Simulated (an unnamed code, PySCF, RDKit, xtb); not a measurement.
# Solving C4H7F, step by step

Given the formula C4H7F and nothing else, which arrangement of the atoms is the most stable in the gas at 298.15 K, and what are its properties?

The funnel: GFN2-xTB relaxations, single points with a density functional, relaxations at r2SCAN-D4/def2-SVP, harmonic vibrations, and a last energy at a higher level. All values are calculated.

5 further runs of the same task are left out: 5 set aside as unsound or not needed.

## (1) Drawing up candidates

All bonding patterns within simple valence rules are listed by program: one Lewis structure each, at most two rings and one unusual centre or charged pair. That gives 36 candidates.

Candidates are built by distance geometry, with a force field where one applies, in up to four conformers (letters a to d).

## (2) Search with GFN2-xTB

All 59 starts are relaxed the same way. One of them, c751b (enumerated, embedded by distance geometry and MMFF94), in full:

File start.xyz:

```xyz
12
c751b
C     -0.440513    -0.686396     2.683410
C     -0.954784    -0.358652     1.511903
C     -0.883395    -1.088419     0.258693
C     -0.088931    -2.371425     0.232833
F     -1.665527     0.825471     1.492640
H      0.121630    -1.631051     2.859420
H     -0.554278    -0.076243     3.583896
H     -0.457250    -0.412026    -0.541052
H     -1.956872    -1.290603    -0.096817
H     -0.562794    -3.112192     0.905152
H      0.890023    -2.241642     0.486459
H     -0.188341    -2.828377    -0.756990
```

Started as:

```bash
$ xtb start.xyz --gfn 2 --opt
```

The log of the run, shortened:

```text
* xtb version 6.7.1
[...]
          :  # basis functions                  27          :
[...]
          :  # electrons                        30          :
[...]
          :  Hamiltonian                  GFN2-xTB          :
[...]
          :  net charge                          0          :
          :  unpaired electrons                  0          :
[...]
   *** convergence criteria satisfied after 10 iterations ***
[...]
   *** GEOMETRY OPTIMIZATION CONVERGED AFTER 6 ITERATIONS ***
[...]
   *** convergence criteria satisfied after 3 iterations ***
[...]
         ::                     SUMMARY                     ::
         :::::::::::::::::::::::::::::::::::::::::::::::::::::
         :: total energy             -16.837987409379 Eh    ::
         :: gradient norm              0.000438785762 Eh/a0 ::
         :: HOMO-LUMO gap              5.353244975367 eV    ::
         ::.................................................::
         :: SCC energy               -17.053887461811 Eh    ::
         :: -> isotropic ES            0.015052732922 Eh    ::
         :: -> anisotropic ES          0.001350339184 Eh    ::
         :: -> anisotropic XC          0.004722733694 Eh    ::
         :: -> dispersion             -0.005595162641 Eh    ::
         :: repulsion energy           0.215900052432 Eh    ::
         :: add. restraining           0.000000000000 Eh    ::
         :: total charge               0.000000000000 e     ::
         :::::::::::::::::::::::::::::::::::::::::::::::::::::
[...]
        15        2.0000           -0.4055386             -11.0353 (HOMO)
        16                         -0.2088105              -5.6820 (LUMO)
[...]
          | TOTAL ENERGY              -16.837987409379 Eh   |
          | GRADIENT NORM               0.000438785762 Eh/α |
          | HOMO-LUMO GAP               5.353244975367 eV   |
           -------------------------------------------------
[...]
```

## (3) Distinct minima at GFN2-xTB

59 of the 59 relaxations converged; 1 ended on a minimum already found. 58 distinct structures remain, the lowest 22 here:

| label | start | SMILES after | spin | energy (kcal/mol) | note |
| --- | --- | --- | --- | --- | --- |
| c557a | drawn | FC1CCC1 | singlet | 0.0 |  |
| c198a | drawn | C/C=C(/C)F | singlet | 5.9 |  |
| c756a | drawn | C/C=C(\C)F | singlet | 6.2 |  |
| c239a | drawn | CC1(F)CC1 | singlet | 6.2 | bonds changed |
| c755a | drawn | CC(C)=CF | singlet | 6.3 |  |
| c245a | drawn | C[C@H]1C[C@@H]1F | singlet | 7.3 |  |
| c229a | drawn | C[C@@H]1C[C@@H]1F | singlet | 8.1 |  |
| c460a | drawn | FCC1CC1 | singlet | 8.6 |  |
| c751b | drawn | C=C(F)CC | singlet | 9.0 |  |
| c751a | drawn | C=C(F)CC | singlet | 9.1 |  |
| c460b | drawn | FCC1CC1 | singlet | 9.5 |  |
| c831a | drawn | CC/C=C/F | singlet | 10.3 |  |
| c831b | drawn | CC/C=C/F | singlet | 10.8 |  |
| c838a | drawn | CC/C=C\F | singlet | 10.9 |  |
| c976a | drawn | C=C(C)CF | singlet | 11.0 |  |
| c304a | drawn | C/C=C/CF | singlet | 11.2 |  |
| c976b | drawn | C=C(C)CF | singlet | 11.3 |  |
| c304b | drawn | C/C=C/CF | singlet | 11.5 |  |
| c373a | drawn | C/C=C\CF | singlet | 12.4 |  |
| c838b | drawn | CC/C=C\F | singlet | 12.6 |  |
| c682b | drawn | C=C[C@H](C)F | singlet | 13.1 |  |
| c682a | drawn | C=C[C@H](C)F | singlet | 13.3 |  |

GFN2-xTB has no spin polarisation, so it can't rank spin states and is rough for open shells.

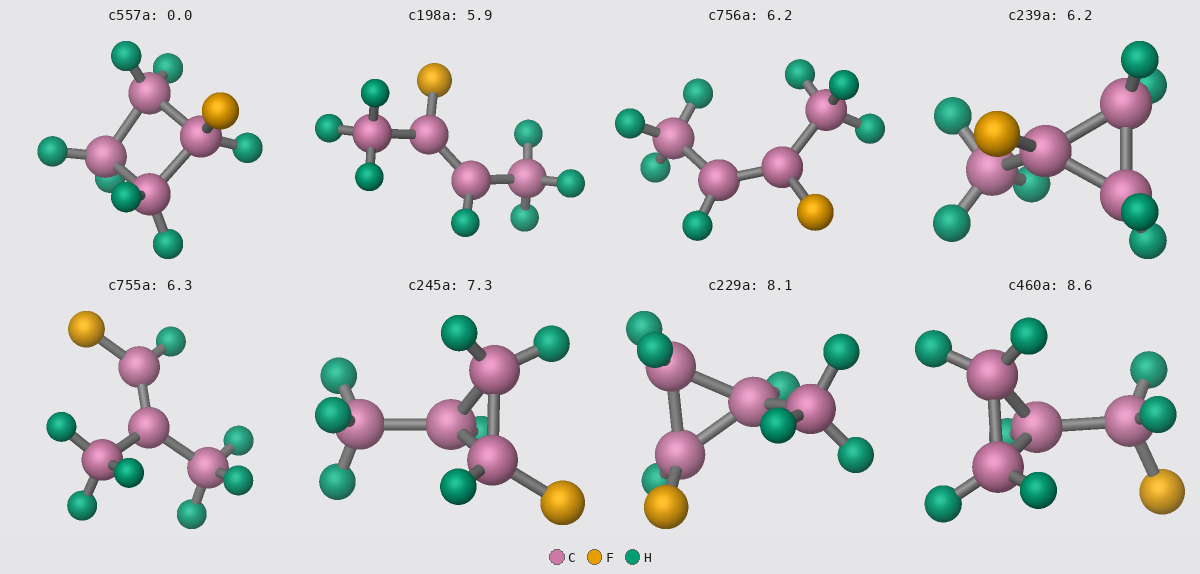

The 8 lowest minima that did not fall apart, with their GFN2-xTB energies in kcal/mol.

## (4) Screening with a density functional

A choice of the minima (the low ones first, few conformers of a pattern, up to a cap) and the lowest that fell apart get a single point at r2SCAN-D4/def2-SVP on the tight-binding geometry, and one at HF/STO-3G for comparison. The lowest singlets are also tried as triplets at the same geometry (label ending in t). Within 40 kcal/mol but not screened, among others: c976b, c304b, c373a, c838b, c682b, c682a, c373b, c682c, c788a, c788b and 1 more. The first, c557a:

File input.yaml:

```yaml
crystal:
  periodic: [false, false, false]
  atoms:
    - {symbol: C, position_ang: [-0.862461, -2.175162, 1.494162]}
    - {symbol: C, position_ang: [0.370700, -1.271148, 1.593464]}
    - {symbol: C, position_ang: [-0.171090, -0.445568, 0.413994]}
    - {symbol: C, position_ang: [-1.524027, -1.164549, 0.551430]}
    - {symbol: F, position_ang: [-1.526387, -2.385694, 2.679307]}
    - {symbol: H, position_ang: [-0.681282, -3.163822, 1.063719]}
    - {symbol: H, position_ang: [0.378097, -0.719670, 2.530580]}
    - {symbol: H, position_ang: [1.333332, -1.756371, 1.453268]}
    - {symbol: H, position_ang: [-0.189415, 0.631890, 0.557349]}
    - {symbol: H, position_ang: [0.331865, -0.671107, -0.523634]}
    - {symbol: H, position_ang: [-1.959953, -1.570951, -0.357753]}
    - {symbol: H, position_ang: [-2.269524, -0.570379, 1.074786]}
basis:
  gaussian:
    orbitals: def2-SVP
hamiltonian:
  xc: r2scan
  dispersion: d4
scf:
  lower_state_search: off
```

Started as:

```bash
$ dft run input.yaml --threads 2 --pin off --max-ram 4350MiB --events-out events.jsonl --progress --plain --runs-dir runs
```

The log of the run, shortened:

```text
Warning: RAYON_NUM_THREADS=2 ignored (pool sized by the plan → 2); use --threads N
Functional definition: r2SCAN
  name "r2SCAN"
[...]
1186 factors; their error is unknown
[...]
mean field -6969.18244622 eV, -256.1127310170 hartree, gradient 4.2e-6 eV, S^2 0.000000; 0 other end points of the search recorded, 0 dependent functions left out
reference -6969.18245527 eV, -256.1127313497 hartree; 20, 20 occupied and 85, 85 virtual orbitals, 1186 factors
Total energy: -6969.23308968 eV, -256.1145921299 hartree
Checks for a lower state left out: stability, starts, cluster_reference, orbital_swaps, neighbouring_geometries, increment
```

Wall time 1.1 s (2 threads of Intel Xeon Platinum 8375C at 2.90GHz (Ice Lake), shared host).

Relative energies in kcal/mol, each column from its lowest structure that stays in one piece:

| label | SMILES | spin | GFN2-xTB | HF/STO-3G | r2SCAN-D4/def2-SVP |
| --- | --- | --- | --- | --- | --- |
| c198a | C/C=C(/C)F | singlet | 5.9 | 13.8 | 0.0 |
| c756a | C/C=C(\C)F | singlet | 6.2 | 15.5 | 1.7 |
| c751b | C=C(F)CC | singlet | 9.0 | 17.9 | 3.1 |
| c755a | CC(C)=CF | singlet | 6.3 | 15.6 | 3.5 |
| c751a | C=C(F)CC | singlet | 9.1 | 17.0 | 3.5 |
| c838a | CC/C=C\F | singlet | 10.9 | 18.9 | 7.3 |
| c976a | C=C(C)CF | singlet | 11.0 | 23.7 | 8.2 |
| c831a | CC/C=C/F | singlet | 10.3 | 19.0 | 8.3 |
| c831b | CC/C=C/F | singlet | 10.8 | 20.2 | 8.4 |
| c239a | CC1(F)CC1 | singlet | 6.2 | 15.8 | 8.8 |
| c304a | C/C=C/CF | singlet | 11.2 | 23.7 | 8.8 |
| c557a | FC1CCC1 | singlet | 0.0 | 0.0 | 9.3 |
| c229a | C[C@@H]1C[C@@H]1F | singlet | 8.1 | 17.7 | 12.1 |
| c460b | FCC1CC1 | singlet | 9.5 | 20.6 | 12.3 |
| c245a | C[C@H]1C[C@@H]1F | singlet | 7.3 | 17.5 | 12.5 |
| c460a | FCC1CC1 | singlet | 8.6 | 20.9 | 13.0 |
| c198at | C/C=C(/C)F | triplet | – | – | 99.7 |
| c751bt | C=C(F)CC | triplet | – | – | 105.0 |

Measured from c198a, GFN2-xTB misplaces c557a by 15 kcal/mol against r2SCAN-D4/def2-SVP, so minima dropped on its energies alone could hide the lowest isomer.

## (5) Refinement at r2SCAN-D4/def2-SVP

6 candidates are relaxed at r2SCAN-D4/def2-SVP (chosen among the lowest in one piece). The first, c198a:

File input.yaml:

```yaml
crystal:
  periodic: [false, false, false]
  atoms:
    - {symbol: C, position_ang: [-0.858047, -3.207232, 1.144374]}
    - {symbol: C, position_ang: [-0.942019, -1.740039, 1.405473]}
    - {symbol: C, position_ang: [-0.243480, -0.811083, 0.774052]}
    - {symbol: C, position_ang: [-0.276798, 0.664069, 0.982164]}
    - {symbol: F, position_ang: [0.634662, -1.172823, -0.201205]}
    - {symbol: H, position_ang: [-0.555772, -3.732174, 2.050241]}
    - {symbol: H, position_ang: [-1.833855, -3.591422, 0.847883]}
    - {symbol: H, position_ang: [-0.140899, -3.419442, 0.356690]}
    - {symbol: H, position_ang: [-1.629751, -1.421173, 2.173849]}
    - {symbol: H, position_ang: [0.718034, 1.023374, 1.244357]}
    - {symbol: H, position_ang: [-0.973173, 0.919708, 1.773763]}
    - {symbol: H, position_ang: [-0.578057, 1.161347, 0.060469]}
basis:
  gaussian: {orbitals: def2-SVP}
hamiltonian: {xc: r2scan, dispersion: d4}
scf: {lower_state_search: off}
relax: {f_tol: 0.003}
```

Started as:

```bash
$ dft run input.yaml --threads 2 --pin off --max-ram 4350MiB --events-out events.jsonl --progress --plain --runs-dir runs
```

The log of the run, shortened:

```text
Warning: RAYON_NUM_THREADS=2 ignored (pool sized by the plan → 2); use --threads N
[...]
[... 2 set-up lines as earlier in the session ...]
[...]
1186 factors; their error is unknown
[...]
mean field -6969.58617708 eV, -256.1275678523 hartree, gradient 4.1e-6 eV, S^2 0.000000; 0 other end points of the search recorded, 0 dependent functions left out
[...]
reference -6969.58618656 eV, -256.1275682008 hartree; 20, 20 occupied and 85, 85 virtual orbitals, 1186 factors
[...]
Atom 8 at    -1.638716    -1.398635     2.194750 Å, force    -0.000509    -0.000580     0.000324 eV/Å
Atom 9 at     0.730625     1.035478     1.249070 Å, force     0.000358     0.000021     0.000464 eV/Å
Atom 10 at    -0.980420     0.944928     1.769227 Å, force    -0.000237    -0.000192     0.000101 eV/Å
Atom 11 at    -0.561606     1.178163     0.043963 Å, force    -0.000085     0.000143    -0.000336 eV/Å
Dipole moment:    -0.155958     0.130073     0.182277 e Å
Checks for a lower state left out: stability, starts, cluster_reference, orbital_swaps, neighbouring_geometries, increment
```

Run time: 6.9 s. Hardware: 2 threads of Intel Xeon Platinum 8375C at 2.90GHz (Ice Lake), shared host.

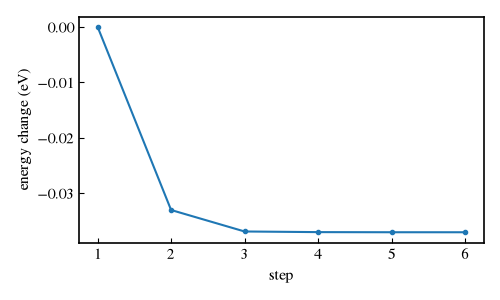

Energy along the run, all evaluated steps.

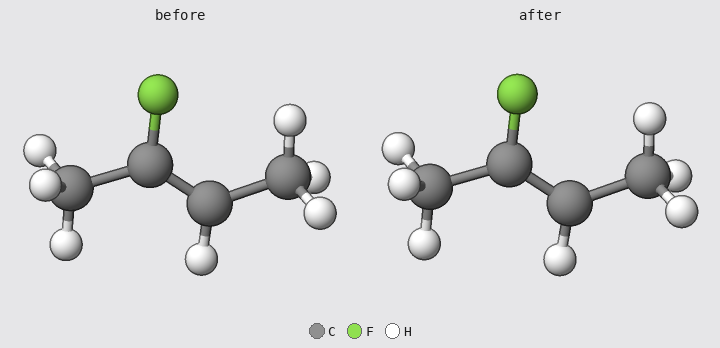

Before and after, at one scale.

After the run. Bond lengths: C1–C2 1.494 Å, C2–C3 1.339 Å, C3–C4 1.486 Å, C3–F5 1.356 Å, C1–H6 1.104 Å, C1–H7 1.104 Å, C1–H8 1.099 Å, C2–H9 1.095 Å, C4–H10 1.103 Å, C4–H11 1.098 Å, C4–H12 1.103 Å. Some angles: C1–C2–C3 124.9°, C2–C3–C4 128.7°, C2–C3–F5 119.6°, C4–C3–F5 111.8°, C1–C2–H9 118.7°, C3–C2–H9 116.4°, C2–C1–H6 111.3°, C2–C1–H7 111.3°, C2–C1–H8 111.1°, C3–C4–H10 110.5°.

## (6) After refinement

| label | spin | r2SCAN-D4/def2-SVP (kcal/mol) | r2SCAN-D4/def2-SVP, relaxed (kcal/mol) | time |
| --- | --- | --- | --- | --- |
| c198a | singlet | 0.0 | 0.0 | 6.9 s |
| c756a | singlet | 1.7 | 1.6 | 7.2 s |
| c751b | singlet | 3.1 | 3.1 | 9.9 s |
| c751a | singlet | 3.5 | 3.2 | 13 s |
| c755a | singlet | 3.5 | 3.4 | 8.4 s |
| c838a | singlet | 7.3 | 7.3 | 8.7 s |

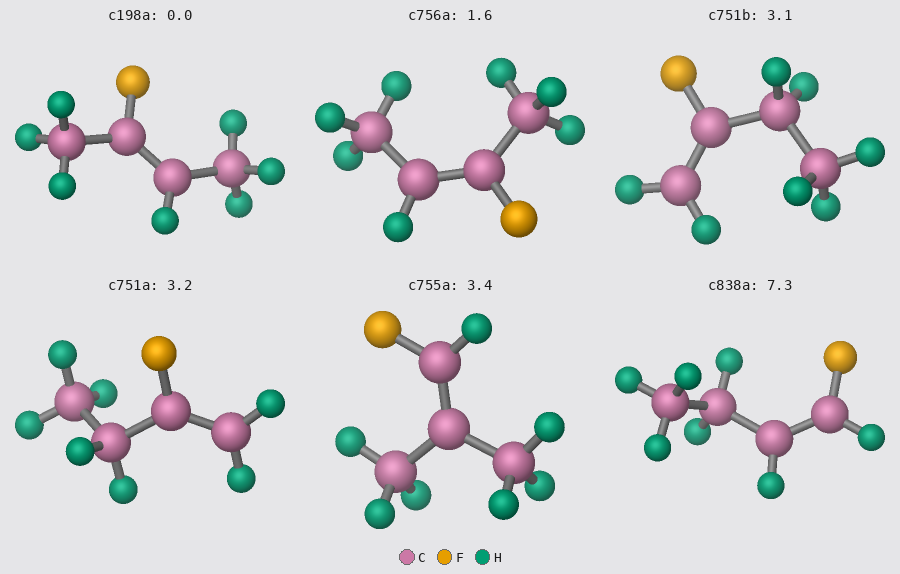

The relaxed structures, with energies at r2SCAN-D4/def2-SVP in kcal/mol.

## (7) Harmonic analysis of the finalists

The lowest few in one piece go on as finalists (c755a, c838a drop out). Harmonic vibrations at r2SCAN-D4/def2-SVP test each finalist and give the zero-point energy and the thermal terms. The first, c198a:

File input.yaml:

```yaml
basis:
  gaussian:
    orbitals: def2-SVP
crystal:
  periodic: [false, false, false]
  atoms:
    - symbol: C
      position_ang: [-0.859128, -3.213525, 1.145442]
    - symbol: C
      position_ang: [-0.951037, -1.747778, 1.417372]
    - symbol: C
      position_ang: [-0.248439, -0.805172, 0.777229]
    - symbol: C
      position_ang: [-0.272700, 0.666591, 0.977438]
    - symbol: F
      position_ang: [0.622195, -1.165805, -0.197296]
    - symbol: H
      position_ang: [-0.548490, -3.770194, 2.046398]
    - symbol: H
      position_ang: [-1.836320, -3.627464, 0.842365]
    - symbol: H
      position_ang: [-0.135120, -3.423478, 0.346150]
    - symbol: H
      position_ang: [-1.638716, -1.398635, 2.194750]
    - symbol: H
      position_ang: [0.730625, 1.035478, 1.249070]
    - symbol: H
      position_ang: [-0.980420, 0.944928, 1.769227]
    - symbol: H
      position_ang: [-0.561606, 1.178163, 0.043963]
total_charge: 0
hamiltonian:
  xc: r2scan
  dispersion: d4
scf:
  lower_state_search: off
phonons: {}
```

Started as:

```bash
$ dft run input.yaml --threads 2 --pin off --max-ram 4350MiB --events-out events.jsonl --progress --plain --runs-dir runs
```

The log of the run, shortened:

```text
Warning: RAYON_NUM_THREADS=2 ignored (pool sized by the plan → 2); use --threads N
[... 2 set-up lines as earlier in the session ...]
[...]
1186 factors; their error is unknown
[...]
mean field -6969.62336787 eV, -256.1289345888 hartree, gradient 9.1e-6 eV, S^2 0.000000; 0 other end points of the search recorded, 0 dependent functions left out
[...]
reference -6969.62337743 eV, -256.1289349403 hartree; 20, 20 occupied and 85, 85 virtual orbitals, 1186 factors
[...]
Atom 11 at    -0.561606     1.178163     0.043963 Å, force    -0.000090     0.000143    -0.000336 eV/Å
Dipole moment:    -0.155957     0.130073     0.182276 e Å
Vibrations: 144.07 193.01 239.84 248.42 395.51 537.45 580.97 809.98 824.54 962.93 1027.86 1034.83 1052.30 1123.31 1224.20 1319.96 1385.71 1397.50 1436.83 1451.21 1458.36 1463.65 1780.08 3023.14 3030.43 3093.24 3108.42 3153.07 3166.15 3180.04 cm⁻¹, zero-point energy 2.718168 eV
Checks for a lower state left out: stability, starts, cluster_reference, orbital_swaps, neighbouring_geometries, increment
```

Wall time 75 s (2 threads of Intel Xeon Platinum 8375C at 2.90GHz (Ice Lake), shared host).

## (8) Zero-point energy and free-energy terms

At 298.15 K and 1 atm, ideal gas, rigid rotor and harmonic oscillator:

| label | SMILES | spin | point group | lowest mode (cm⁻¹) | zero-point (kcal/mol) | G − E (kcal/mol) |
| --- | --- | --- | --- | --- | --- | --- |
| c198a | C/C=C(/C)F | singlet | Cs | 144 | 62.7 | 44.5 |
| c756a | C/C=C(\C)F | singlet | Cs | 141 | 62.6 | 44.3 |
| c751b | C=C(F)CC | singlet | Cs | 113 | 63.0 | 45.0 |
| c751a | C=C(F)CC | singlet | C1 | 96 | 63.0 | 44.5 |

Chiral structures get −RT ln 2 for their mirror image.

## (9) Energies at the top level

Single points at CCSD(T)/def2-SVP + MP2/def2-TZVPP - MP2/def2-SVP on the refined geometries decide the order.

c198a, CCSD(T)/def2-SVP:

File input.yaml:

```yaml
crystal:
  periodic: [false, false, false]
  atoms:
    - {symbol: C, position_ang: [-0.859128, -3.213525, 1.145442]}
    - {symbol: C, position_ang: [-0.951037, -1.747778, 1.417372]}
    - {symbol: C, position_ang: [-0.248439, -0.805172, 0.777229]}
    - {symbol: C, position_ang: [-0.272700, 0.666591, 0.977438]}
    - {symbol: F, position_ang: [0.622195, -1.165805, -0.197296]}
    - {symbol: H, position_ang: [-0.548490, -3.770194, 2.046398]}
    - {symbol: H, position_ang: [-1.836320, -3.627464, 0.842365]}
    - {symbol: H, position_ang: [-0.135120, -3.423478, 0.346150]}
    - {symbol: H, position_ang: [-1.638716, -1.398635, 2.194750]}
    - {symbol: H, position_ang: [0.730625, 1.035478, 1.249070]}
    - {symbol: H, position_ang: [-0.980420, 0.944928, 1.769227]}
    - {symbol: H, position_ang: [-0.561606, 1.178163, 0.043963]}
basis:
  gaussian:
    orbitals: def2-SVP
magnetization:
  spin_polarized: false
correlation:
  method: ccsd_t
  frozen_orbitals: {F: 1, C: 1, H: 0}
```

Started as:

```bash
$ dft run input.yaml --threads 2 --pin off --max-ram 4350MiB --events-out events.jsonl --progress --plain --runs-dir runs
```

The log of the run, shortened:

```text
Warning: RAYON_NUM_THREADS=2 ignored (pool sized by the plan → 2); use --threads N
Functional definition: HF
  name "HF"
[...]
1079 factors; integrals over basis functions are off by at most 1.3e-3 eV
[...]
mean field -6932.77209348 eV, -254.7746752338 hartree, gradient 7.9e-7 eV, S^2 0.000000; 0 other end points of the search recorded, 0 dependent functions left out
5 core orbitals not correlated: weight in the atoms' cores, before any rotation towards them, 1.000 or more for the frozen orbitals, at most 0.000 for the correlated occupied ones
reference -6932.77209348 eV, -254.7746752338 hartree; 15, 15 occupied and 85, 85 virtual orbitals, 1079 factors
second order -20.05192127 eV of doubles, -0.00000000 eV of singles
cycle   1  -20.80163569 eV  change   -7.5e-1 eV  update   9.7e-2
[...]
cycle   8  -21.43530049 eV  change    1.6e-5 eV  update   2.8e-5
perturbative correction -0.62854532 eV, -0.0230986145 hartree
Total energy: -6954.83593929 eV, -255.5855066119 hartree
```

It took 5.7 s on 2 threads of Intel Xeon Platinum 8375C at 2.90GHz (Ice Lake), shared host.

## (10) c198a at MP2/def2-TZVPP

input.yaml: that of step 9 with these lines changed.

```diff
@@ -16,8 +16,3 @@
 basis:
-  gaussian:
-    orbitals: def2-SVP
-magnetization:
-  spin_polarized: false
-correlation:
-  method: ccsd_t
-  frozen_orbitals: {F: 1, C: 1, H: 0}
+  gaussian: {orbitals: def2-TZVPP}
+correlation: {method: mp2, frozen_orbitals: {F: 1, C: 1, H: 0}}
```

Started as:

```bash
$ dft run input.yaml --threads 2 --pin off --max-ram 4350MiB --events-out events.jsonl --progress --plain --runs-dir runs
```

The log of the run, shortened:

```text
Warning: RAYON_NUM_THREADS=2 ignored (pool sized by the plan → 2); use --threads N
[... 2 set-up lines as earlier in the session ...]
[...]
1506 factors; integrals over basis functions are off by at most 9.7e-4 eV
[...]
mean field -6940.82606247 eV, -255.0706531347 hartree, gradient 3.9e-6 eV, S^2 0.000000; 0 other end points of the search recorded, 0 dependent functions left out
5 core orbitals not correlated: weight in the atoms' cores, before any rotation towards them, 1.000 or more for the frozen orbitals, at most 0.000 for the correlated occupied ones
reference -6940.82606247 eV, -255.0706531347 hartree; 15, 15 occupied and 233, 233 virtual orbitals, 1506 factors
second order -25.07422853 eV of doubles, -0.00000000 eV of singles
Total energy: -6965.90029099 eV, -255.9921140371 hartree
```

Wall time 4.2 s (2 threads of Intel Xeon Platinum 8375C at 2.90GHz (Ice Lake), shared host); peak memory 0.62 GiB.

## (11) c756a at CCSD(T)/def2-SVP

File input.yaml:

```yaml
basis:
  gaussian:
    orbitals: def2-SVP
crystal:
  periodic: [false, false, false]
  atoms:
    - {symbol: C, position_ang: [-0.669617, -2.940011, 1.054924]}
    - {symbol: C, position_ang: [-1.244866, -1.715172, 0.421538]}
    - {symbol: C, position_ang: [-0.903220, -0.446133, 0.676577]}
    - {symbol: C, position_ang: [0.100416, 0.114840, 1.618151]}
    - {symbol: F, position_ang: [-1.539656, 0.539252, -0.002294]}
    - {symbol: H, position_ang: [0.106091, -2.710283, 1.799484]}
    - {symbol: H, position_ang: [-1.452246, -3.531418, 1.561026]}
    - {symbol: H, position_ang: [-0.218401, -3.605174, 0.298313]}
    - {symbol: H, position_ang: [-2.029151, -1.851688, -0.332526]}
    - {symbol: H, position_ang: [0.625362, -0.669644, 2.176775]}
    - {symbol: H, position_ang: [-0.390927, 0.792878, 2.335767]}
    - {symbol: H, position_ang: [0.843305, 0.714870, 1.066598]}
correlation:
  method: ccsd_t
  frozen_orbitals: {F: 1, C: 1, H: 0}
```

Started as:

```bash
$ dft run input.yaml --threads 2 --pin off --max-ram 4350MiB --events-out events.jsonl --progress --plain --runs-dir runs
```

The log of the run, shortened:

```text
Warning: RAYON_NUM_THREADS=2 ignored (pool sized by the plan → 2); use --threads N
[... 2 set-up lines as earlier in the session ...]
[...]
1078 factors; integrals over basis functions are off by at most 1.3e-3 eV
[...]
mean field -6932.68766721 eV, -254.7715726253 hartree, gradient 8.7e-6 eV, S^2 0.000000; 0 other end points of the search recorded, 0 dependent functions left out
5 core orbitals not correlated: weight in the atoms' cores, before any rotation towards them, 1.000 or more for the frozen orbitals, at most 0.000 for the correlated occupied ones
reference -6932.68766721 eV, -254.7715726253 hartree; 15, 15 occupied and 85, 85 virtual orbitals, 1078 factors
second order -20.05312195 eV of doubles, -0.00000000 eV of singles
cycle   1  -20.80491159 eV  change   -7.5e-1 eV  update   9.6e-2
[...]
cycle   8  -21.43742153 eV  change    2.0e-5 eV  update   3.0e-5
perturbative correction -0.62911839 eV, -0.0231196743 hartree
Total energy: -6954.75420712 eV, -255.5825030100 hartree
```

Wall time 5.7 s (2 threads of Intel Xeon Platinum 8375C at 2.90GHz (Ice Lake), shared host).

(Continued in part 2 of 2.)
